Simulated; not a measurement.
**Ga32N31Br: geometry relaxation (part 1 of 2)**

The run: geometry relaxation of Ga32N31Br (defect cell, 64 atoms in the cell). Method and program: DFT, PBEsol, PAW, plane waves.

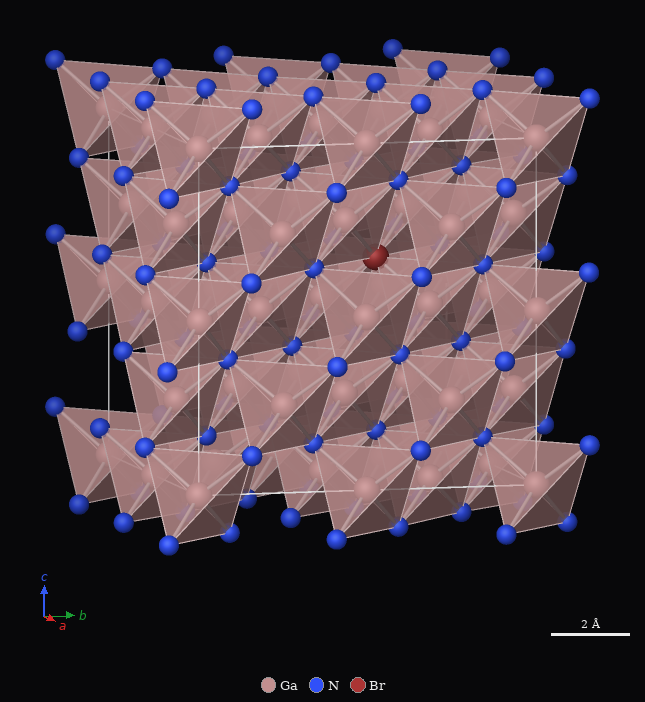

Fig. 1: The starting structure (polyhedral view of the cell of the calculation, seen slightly off an axis; polyhedra are completed across the faces of the cell).

Summary:

```csv
quantity,value
outcome,converged
electrons treated,578
free energy,−134283.0810 eV
Fermi energy,12.885 eV
largest force (length of the vector) at the end,0.012 eV/Å
hardware,"8 threads of AMD EPYC, 16 GiB of memory available, shared host"
wall time,36 s (CPU time 4.3 min)
peak memory,1.8 GiB
```

Remarks:

The k-point mesh is coarse for a cell of this size, so the results may not be converged.

Input:
```yaml
crystal:
  lattice:
    - [8.996242, 0.000000, 0.000000]
    - [0.000000, 8.996242, 0.000000]
    - [0.000000, 0.000000, 8.996242]
  atoms:
    - { symbol: Ga, position: [0.996124, 0.001428, 0.999977] }
    - { symbol: Ga, position: [0.000793, 0.003048, 0.502163] }
    - { symbol: Ga, position: [0.001870, 0.497528, 0.001550] }
    - { symbol: Ga, position: [0.998622, 0.497194, 0.499200] }
    - { symbol: Ga, position: [0.502704, 0.000949, 0.000121] }
    - { symbol: Ga, position: [0.500803, 0.000936, 0.498627] }
    - { symbol: Ga, position: [0.499253, 0.498407, 0.996706] }
    - { symbol: Ga, position: [0.499306, 0.500534, 0.499530] }
    - { symbol: Ga, position: [0.249394, 0.247124, 0.998599] }
    - { symbol: Ga, position: [0.252975, 0.251568, 0.500398] }
    - { symbol: Ga, position: [0.251685, 0.745619, 0.999207] }
    - { symbol: Ga, position: [0.249586, 0.749996, 0.495377] }
    - { symbol: Ga, position: [0.744494, 0.246849, 0.994902] }
    - { symbol: Ga, position: [0.747964, 0.251303, 0.499591] }
    - { symbol: Ga, position: [0.749338, 0.752391, 0.998079] }
    - { symbol: Ga, position: [0.747487, 0.751147, 0.499651] }
    - { symbol: Ga, position: [0.251363, 0.995132, 0.250391] }
    - { symbol: Ga, position: [0.249266, 0.001680, 0.750689] }
    - { symbol: Ga, position: [0.251090, 0.503683, 0.251203] }
    - { symbol: Ga, position: [0.248814, 0.500652, 0.748851] }
    - { symbol: Ga, position: [0.749695, 0.000627, 0.247505] }
    - { symbol: Ga, position: [0.746965, 0.000208, 0.753255] }
    - { symbol: Ga, position: [0.750220, 0.498310, 0.251458] }
    - { symbol: Ga, position: [0.755006, 0.501534, 0.749750] }
    - { symbol: Ga, position: [0.000896, 0.252777, 0.252466] }
    - { symbol: Ga, position: [0.001570, 0.248547, 0.746671] }
    - { symbol: Ga, position: [0.998813, 0.749663, 0.252686] }
    - { symbol: Ga, position: [0.000553, 0.749511, 0.752271] }
    - { symbol: Ga, position: [0.497119, 0.246186, 0.249875] }
    - { symbol: Ga, position: [0.503175, 0.244439, 0.749707] }
    - { symbol: Ga, position: [0.502630, 0.750060, 0.252159] }
    - { symbol: Ga, position: [0.498496, 0.751017, 0.754797] }
    - { symbol: N, position: [0.124251, 0.125173, 0.124442] }
    - { symbol: N, position: [0.118759, 0.124554, 0.621734] }
    - { symbol: N, position: [0.126456, 0.624176, 0.124715] }
    - { symbol: N, position: [0.127264, 0.626994, 0.625578] }
    - { symbol: N, position: [0.622855, 0.123276, 0.125091] }
    - { symbol: N, position: [0.623258, 0.123919, 0.624529] }
    - { symbol: N, position: [0.623697, 0.625864, 0.125761] }
    - { symbol: N, position: [0.373217, 0.372378, 0.122321] }
    - { symbol: N, position: [0.375862, 0.375755, 0.623718] }
    - { symbol: N, position: [0.373865, 0.874246, 0.124302] }
    - { symbol: N, position: [0.377009, 0.879834, 0.625282] }
    - { symbol: N, position: [0.877934, 0.372410, 0.124497] }
    - { symbol: N, position: [0.873611, 0.375585, 0.628771] }
    - { symbol: N, position: [0.874235, 0.874500, 0.127113] }
    - { symbol: N, position: [0.875229, 0.875585, 0.624694] }
    - { symbol: N, position: [0.374413, 0.122710, 0.377806] }
    - { symbol: N, position: [0.373654, 0.126071, 0.874656] }
    - { symbol: N, position: [0.376153, 0.625284, 0.377683] }
    - { symbol: N, position: [0.372520, 0.626189, 0.874083] }
    - { symbol: N, position: [0.871772, 0.120955, 0.373656] }
    - { symbol: N, position: [0.872352, 0.125721, 0.873767] }
    - { symbol: N, position: [0.876575, 0.628965, 0.373104] }
    - { symbol: N, position: [0.873804, 0.624943, 0.875696] }
    - { symbol: N, position: [0.126632, 0.377394, 0.373814] }
    - { symbol: N, position: [0.123886, 0.375793, 0.875855] }
    - { symbol: N, position: [0.121344, 0.874876, 0.373683] }
    - { symbol: N, position: [0.123099, 0.878725, 0.874242] }
    - { symbol: N, position: [0.626185, 0.376384, 0.376123] }
    - { symbol: N, position: [0.623896, 0.372442, 0.879147] }
    - { symbol: N, position: [0.625963, 0.876217, 0.374690] }
    - { symbol: N, position: [0.622208, 0.878391, 0.880681] }
    - { symbol: Br, position: [0.625264, 0.623857, 0.624360] }
  symmetry: { detect: false }
kpoints:
  mp_grid: { grid: [1, 1, 1], shift: [0.25, 0.25, 0.25] }
hamiltonian:
  xc: pbesol
scf:
  occupations: { method: fermi_dirac, width: 0.01 }
relax:
  f_tol: 0.03
  max_steps: 80
  escape_saddle: false
  adjacent_minimum: "off"
output:
  forces: true
  eigenvalues: true
  populations: true
  write_density: true
  write_potential: true
  elf: true
  volumetric_format: npy
```

Run as:
```bash
dft run in.yaml --threads 8 --pin off --max-ram 15200MiB --runs-dir r --events-out ev --progress --plain
```

Output:
```
Pseudopotentials: kind: paw
Functional definition: PBEsol
  exchange = pbesol_x
  correlation = pbesol_c
Crystal: 64 atoms, lattice volume = 728.087 Å³
Basis set: ecut = 420 eV, 14147 PW (Γ), exchange–correlation on 128×128×128 points (8 copies of the dense FFT grid, shifted against one another)
Bands: 353, of which v1, the nominal top of the filled ones, is band 289 counted from 1 (288 counted from 0)
Symmetry: 1 space group operations
k-points: 1
Non-local potential: Ga, projectors of the file, l = 0: 2, l = 1: 2, l = 2: 3, l = 3: 1
Non-local potential: N, projectors of the file, l = 0: 2, l = 1: 2, l = 2: 1
Non-local potential: Br, projectors of the file, l = 0: 2, l = 1: 2, l = 2: 2
PAW form: soft (Blöchl's): semilocal exchange-correlation on the pseudo side does not see the compensation charge
PAW frozen core: Ga, regenerated for the run's functional, and the local potential with it (the file was generated under x = pbe(κ = 0.804, μ = 0.2195149727645171), c = pbe(β = 0.06672455060314922))
PAW frozen core: N, regenerated for the run's functional, and the local potential with it (the file was generated under x = pbe(κ = 0.804, μ = 0.2195149727645171), c = pbe(β = 0.06672455060314922))
PAW frozen core: Br, regenerated for the run's functional, and the local potential with it (the file was generated under x = pbe(κ = 0.804, μ = 0.2195149727645171), c = pbe(β = 0.06672455060314922))
PAW one-centre angular grid: Ga, 590 points (default); XC on 64 Gauss nodes
PAW one-centre angular grid: N, 110 points (default); XC on 64 Gauss nodes
PAW one-centre angular grid: Br, 110 points (default); XC on 64 Gauss nodes
Initial density: superposition of atomic densities (neutral atoms: chi_scale 0, normalization atom), corrected by the library's trained network
Initial wavefunctions: pseudopotential atomic-orbital guess
Functional: x = pbesol(κ = 0.804, μ = 0.12345679012345678), c = pbesol(β = 0.046)
SCF iter   1: F=—  HF=-134273.496127 eV  |F-HF|=—  |Δ(HF+E_count)|=         —  Δρ=1.24e-2  dr2=1.21e0  ethr=1.77e-3  ⟨swp⟩=7.0  Hψ=1599  notcnv=0
preconditioner: auto → Resta (q_TF=auto, 2.625 Å⁻¹)  ε∞=5.1  [insulator: Δε(μ)=0.170 eV  Ē_g=16.437 eV  σ=0.010 eV  W_gap=1.00  n_scr=250 (ndim 8)  ℏωp=33.1 eV  f_vac=0.001  D(μ)=0.08/eV (n_scr^D=0)  ε∞_Penn≈5.1]
SCF iter   2: F=—  HF=-134273.163478 eV  |F-HF|=—  |Δ(HF+E_count)|=   3.33e-1  Δρ=2.96e-3  dr2=9.37e-2  ethr=2.10e-4  ⟨swp⟩=2.0  Hψ=650  notcnv=0  defer=58
SCF iter   3: F=—  HF=-134273.146440 eV  |F-HF|=—  |Δ(HF+E_count)|=   1.70e-2  Δρ=1.56e-3  dr2=2.31e-2  ethr=1.62e-5  ⟨swp⟩=2.0  Hψ=588  notcnv=0  defer=58
SCF iter   4: F=—  HF=-134273.142381 eV  |F-HF|=—  |Δ(HF+E_count)|=   4.06e-3  Δρ=4.05e-4  dr2=1.15e-3  ethr=3.99e-6  ⟨swp⟩=3.0  Hψ=591  notcnv=0  defer=58
SCF iter   5: F=—  HF=-134273.143930 eV  |F-HF|=—  |Δ(HF+E_count)|=   1.55e-3  Δρ=1.47e-4  dr2=1.67e-4  ethr=1.99e-7  ⟨swp⟩=2.0  Hψ=647  notcnv=0  defer=58
SCF iter   6: F=—  HF=-134273.143832 eV  |F-HF|=—  |Δ(HF+E_count)|=   9.80e-5  Δρ=8.75e-5  dr2=3.92e-5  ethr=2.89e-8  ⟨swp⟩=3.0  Hψ=592  notcnv=0  defer=58
SCF iter   7: F=-134273.143827 eV  HF=-134273.143828 eV  |F-HF|=6.08e-7  |Δ(HF+E_count)|=   4.17e-6  Δρ=1.64e-5  dr2=2.30e-6  ethr=3.89e-9  ⟨swp⟩=22.0  Hψ=4185  notcnv=0
SCF 1 converged in 7 iterations: F = -134273.143827 eV  dr2 = 2.30e-6
  greatest PAW one-centre occupation: 0.996 electrons in one spin orbital (limit 2), on the Ga atom at site 23 (counted from 0), in its partial waves of l = 2
relax step   1: F+E_penalty+E_count = -134273.14382731 eV  Δ(F+E_penalty+E_count) = +0.000e0 eV  max|allowed force component| = 7.828e0 eV/Å  Δτ_max = 0.0000 Å  (7 SCF iters, dr2 threshold 2.25e-5 eV, accepted)
Initial density: handed on by an earlier stage of this run
Initial wavefunctions: those handed on with the density
iter 1 solved again at ethr=1.04e-4 eV; its pass at ethr=3.10e-3 eV (dr2=6.03e-1 eV) is discarded
SCF iter   1: F=—  HF=-134280.177513 eV  |F-HF|=—  |Δ(HF+E_count)|=         —  Δρ=1.27e-2  dr2=6.05e-1  ethr=1.04e-4  ⟨swp⟩=2.0  Hψ=1548  notcnv=0  defer=55
preconditioner: auto → Resta (q_TF=auto, 2.625 Å⁻¹)  ε∞=5.0  [insulator: Δε(μ)=0.749 eV  Ē_g=16.502 eV  σ=0.010 eV  W_gap=1.00  n_scr=250 (ndim 8)  ℏωp=33.1 eV  f_vac=0.000  D(μ)=0.00/eV (n_scr^D=0)  ε∞_Penn≈5.0]
SCF iter   2: F=—  HF=-134280.017816 eV  |F-HF|=—  |Δ(HF+E_count)|=   1.60e-1  Δρ=5.56e-3  dr2=1.01e-1  ethr=1.04e-4  ⟨swp⟩=3.0  Hψ=602  notcnv=0  defer=55
SCF iter   3: F=—  HF=-134279.991142 eV  |F-HF|=—  |Δ(HF+E_count)|=   2.67e-2  Δρ=1.41e-3  dr2=9.58e-3  ethr=1.75e-5  ⟨swp⟩=4.0  Hψ=606  notcnv=0  defer=55
SCF iter   4: F=—  HF=-134279.990566 eV  |F-HF|=—  |Δ(HF+E_count)|=   5.76e-4  Δρ=4.04e-4  dr2=1.14e-3  ethr=1.66e-6  ⟨swp⟩=3.0  Hψ=655  notcnv=0  defer=55
SCF iter   5: F=—  HF=-134279.991247 eV  |F-HF|=—  |Δ(HF+E_count)|=   6.82e-4  Δρ=1.99e-4  dr2=3.07e-4  ethr=1.97e-7  ⟨swp⟩=3.0  Hψ=611  notcnv=0  defer=55
SCF iter   6: F=-134279.991138 eV  HF=-134279.991158 eV  |F-HF|=2.06e-5  |Δ(HF+E_count)|=   8.89e-5  Δρ=6.08e-5  dr2=3.67e-5  ethr=1.73e-8  ⟨swp⟩=22.0  Hψ=4528  notcnv=0
SCF 2 converged in 6 iterations: F = -134279.991138 eV  dr2 = 3.67e-5
relax step   2: F+E_penalty+E_count = -134279.99113780 eV  Δ(F+E_penalty+E_count) = -6.847e0 eV  max|allowed force component| = 3.437e0 eV/Å  Δτ_max = 0.1949 Å  (6 SCF iters, dr2 threshold 1.00e-4 eV, accepted)
SCF iter   1: F=—  HF=-134282.885021 eV  |F-HF|=—  |Δ(HF+E_count)|=         —  Δρ=1.45e-2  dr2=6.76e-1  ethr=1.58e-3  ⟨swp⟩=5.0  Hψ=864  notcnv=0  defer=38
preconditioner: auto → Resta (q_TF=auto, 2.625 Å⁻¹)  ε∞=5.0  [insulator: Δε(μ)=0.732 eV  Ē_g=16.497 eV  σ=0.010 eV  W_gap=1.00  n_scr=250 (ndim 8)  ℏωp=33.1 eV  f_vac=0.000  D(μ)=0.00/eV (n_scr^D=0)  ε∞_Penn≈5.0]
SCF iter   2: F=—  HF=-134282.707074 eV  |F-HF|=—  |Δ(HF+E_count)|=   1.78e-1  Δρ=6.91e-3  dr2=1.49e-1  ethr=1.17e-4  ⟨swp⟩=2.0  Hψ=670  notcnv=0  defer=57
relax step   3: F+E_penalty+E_count = -134282.66960688 eV  Δ(F+E_penalty+E_count) = -2.678e0 eV  max|allowed force component| = 9.853e-1 eV/Å  Δτ_max = 0.2000 Å  (7 SCF iters, dr2 threshold 1.00e-4 eV, accepted)
preconditioner: auto → Resta (q_TF=auto, 2.625 Å⁻¹)  ε∞=5.0  [insulator: Δε(μ)=0.775 eV  Ē_g=16.484 eV  σ=0.010 eV  W_gap=1.00  n_scr=250 (ndim 8)  ℏωp=33.1 eV  f_vac=0.000  D(μ)=0.00/eV (n_scr^D=0)  ε∞_Penn≈5.0]
relax step   4: F+E_penalty+E_count = -134283.06003675 eV  Δ(F+E_penalty+E_count) = -3.904e-1 eV  max|allowed force component| = 1.526e-1 eV/Å  Δτ_max = 0.1284 Å  (7 SCF iters, dr2 threshold 7.98e-5 eV, accepted)
preconditioner: auto → Resta (q_TF=auto, 2.625 Å⁻¹)  ε∞=5.0  [insulator: Δε(μ)=0.745 eV  Ē_g=16.480 eV  σ=0.010 eV  W_gap=1.00  n_scr=250 (ndim 8)  ℏωp=33.1 eV  f_vac=0.000  D(μ)=0.00/eV (n_scr^D=0)  ε∞_Penn≈5.0]
SCF iter   4: F=—  HF=-134283.071921 eV  |F-HF|=—  |Δ(HF+E_count)|=   1.35e-3  Δρ=7.74e-5  dr2=1.00e-4  ethr=9.93e-8  ⟨swp⟩=2.0  Hψ=583  notcnv=0  defer=58
SCF iter   5: F=—  HF=-134283.071907 eV  |F-HF|=—  |Δ(HF+E_count)|=   1.35e-5  Δρ=4.79e-5  dr2=1.97e-5  ethr=1.73e-8  ⟨swp⟩=2.0  Hψ=584  notcnv=0  defer=58
SCF iter   6: F=—  HF=-134283.071896 eV  |F-HF|=—  |Δ(HF+E_count)|=   1.11e-5  Δρ=1.26e-5  dr2=1.57e-6  ethr=3.40e-9  ⟨swp⟩=2.0  Hψ=582  notcnv=0  defer=58
SCF iter   7: F=-134283.071896 eV  HF=-134283.071896 eV  |F-HF|=2.07e-7  |Δ(HF+E_count)|=   3.77e-7  Δρ=5.99e-6  dr2=2.86e-7  ethr=2.52e-10  ⟨swp⟩=17.0  Hψ=3466  notcnv=0
SCF 5 converged in 7 iterations: F = -134283.071896 eV  dr2 = 2.86e-7
  greatest PAW one-centre occupation: 0.995 electrons in one spin orbital (limit 2), on the Ga atom at site 26 (counted from 0), in its partial waves of l = 2
relax step   5: F+E_penalty+E_count = -134283.07189607 eV  Δ(F+E_penalty+E_count) = -1.186e-2 eV  max|allowed force component| = 1.331e-1 eV/Å  Δτ_max = 0.0161 Å  (7 SCF iters, dr2 threshold 1.46e-6 eV, accepted)
SCF iter   1: F=—  HF=-134283.080546 eV  |F-HF|=—  |Δ(HF+E_count)|=         —  Δρ=9.69e-4  dr2=3.68e-3  ethr=6.96e-6  ⟨swp⟩=3.0  Hψ=715  notcnv=0  defer=58
preconditioner: auto → Resta (q_TF=auto, 2.625 Å⁻¹)  ε∞=5.0  [insulator: Δε(μ)=0.739 eV  Ē_g=16.477 eV  σ=0.010 eV  W_gap=1.00  n_scr=250 (ndim 8)  ℏωp=33.1 eV  f_vac=0.000  D(μ)=0.00/eV (n_scr^D=0)  ε∞_Penn≈5.0]
SCF iter   2: F=—  HF=-134283.079689 eV  |F-HF|=—  |Δ(HF+E_count)|=   8.58e-4  Δρ=4.51e-4  dr2=7.30e-4  ethr=6.37e-7  ⟨swp⟩=2.0  Hψ=672  notcnv=0  defer=58
SCF iter   3: F=—  HF=-134283.080990 eV  |F-HF|=—  |Δ(HF+E_count)|=   1.30e-3  Δρ=1.37e-4  dr2=1.10e-4  ethr=1.26e-7  ⟨swp⟩=2.0  Hψ=559  notcnv=0  defer=58
SCF iter   4: F=—  HF=-134283.080974 eV  |F-HF|=—  |Δ(HF+E_count)|=   1.60e-5  Δρ=3.22e-5  dr2=1.80e-5  ethr=1.91e-8  ⟨swp⟩=2.0  Hψ=563  notcnv=0  defer=58
SCF iter   5: F=—  HF=-134283.080972 eV  |F-HF|=—  |Δ(HF+E_count)|=   2.61e-6  Δρ=1.82e-5  dr2=3.00e-6  ethr=3.12e-9  ⟨swp⟩=2.0  Hψ=584  notcnv=0  defer=58
SCF iter   6: F=-134283.080970 eV  HF=-134283.080970 eV  |F-HF|=9.23e-9  |Δ(HF+E_count)|=   1.75e-6  Δρ=5.23e-6  dr2=2.73e-7  ethr=1.92e-10  ⟨swp⟩=16.0  Hψ=3268  notcnv=0
SCF 6 converged in 6 iterations: F = -134283.080970 eV  dr2 = 2.73e-7
relax step   6: F+E_penalty+E_count = -134283.08096994 eV  Δ(F+E_penalty+E_count) = -9.074e-3 eV  max|allowed force component| = 7.741e-3 eV/Å  Δτ_max = 0.0073 Å  (6 SCF iters, dr2 threshold 1.11e-6 eV, accepted)
iter 1 solved again at ethr=4.75e-11 eV; its pass at ethr=3.10e-3 eV (dr2=2.75e-7 eV) is discarded
SCF iter   1: F=—  HF=-134283.080427 eV  |F-HF|=—  |Δ(HF+E_count)|=         —  Δρ=5.32e-6  dr2=2.74e-7  ethr=4.75e-11  ⟨swp⟩=1.0  Hψ=820  notcnv=0
preconditioner: auto → Resta (q_TF=auto, 2.625 Å⁻¹)  ε∞=5.0  [insulator: Δε(μ)=0.740 eV  Ē_g=16.477 eV  σ=0.010 eV  W_gap=1.00  n_scr=250 (ndim 8)  ℏωp=33.1 eV  f_vac=0.000  D(μ)=0.00/eV (n_scr^D=0)  ε∞_Penn≈5.0]
SCF iter   2: F=—  HF=-134283.080970 eV  |F-HF|=—  |Δ(HF+E_count)|=   5.43e-4  Δρ=3.27e-6  dr2=1.35e-7  ethr=4.74e-11  ⟨swp⟩=2.0  Hψ=584  notcnv=0
SCF iter   3: F=-134283.080970 eV  HF=-134283.080970 eV  |F-HF|=4.50e-8  |Δ(HF+E_count)|=   3.37e-8  Δρ=2.01e-6  dr2=3.37e-8  ethr=1.73e-11  ⟨swp⟩=8.0  Hψ=2127  notcnv=0
SCF 7 converged in 3 iterations: F = -134283.080970 eV  dr2 = 3.37e-8
relax step   7: F+E_penalty+E_count = -134283.08096999 eV  Δ(F+E_penalty+E_count) = -4.843e-8 eV  max|allowed force component| = 7.698e-3 eV/Å  Δτ_max = 0.0000 Å  (3 SCF iters, accepted)
```

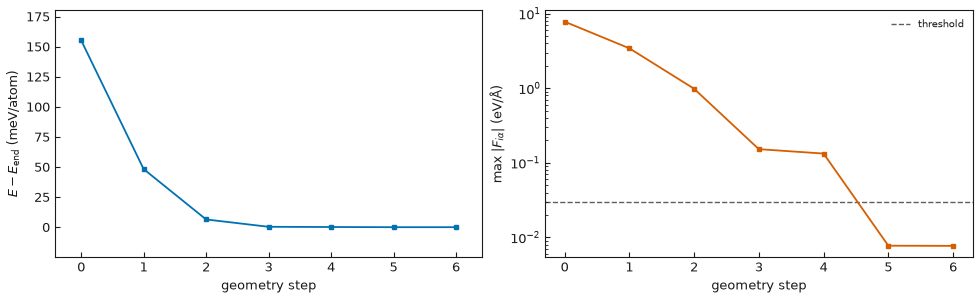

Fig. 2: Progress of the relaxation, step by step (the first geometry is step 0 here and step 1 in the log).

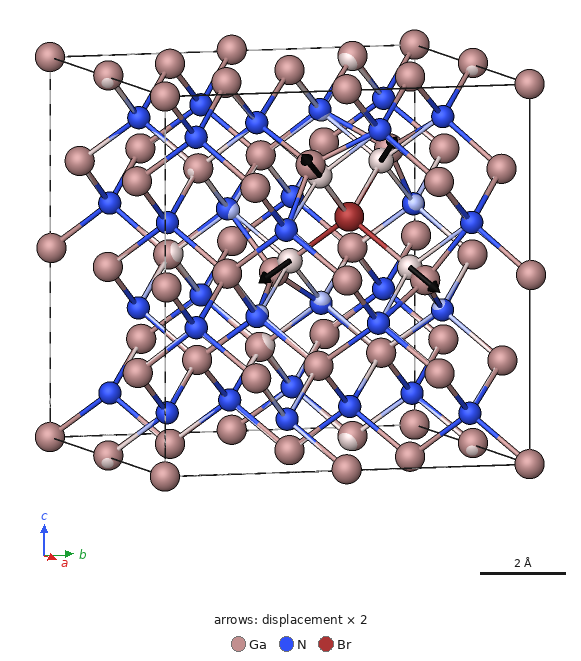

Fig. 3: Start (faint) and end (solid) with the displacements as black arrows, magnified 2 times (ball-and-stick view of the cell of the calculation (origin shifted), seen slightly off an axis). After 6 geometry steps the energy has fallen by 155 meV per atom. The largest force component goes from 7.8 to 0.0077 eV/Å. Ga8 moves most: 0.51 Å. Largest moves by element: Ga 0.51 Å, N 0.09 Å, Br 0.01 Å. The cell doesn't change. Among the contacts that change: Ga16–Br64 1.944 → 2.453 Å, Ga8–Br64 1.943 → 2.444 Å, Ga24–Br64 1.961 → 2.454 Å, Ga32–Br64 1.997 → 2.455 Å. Among the angles that change: Ga24–N45–Ga26 111.8° → 94.7°, Ga2–N47–Ga16 110.5° → 94.3°, Ga16–N54–Ga27 110.8° → 94.8°. (Atoms are counted from 1 in the order of the input.)
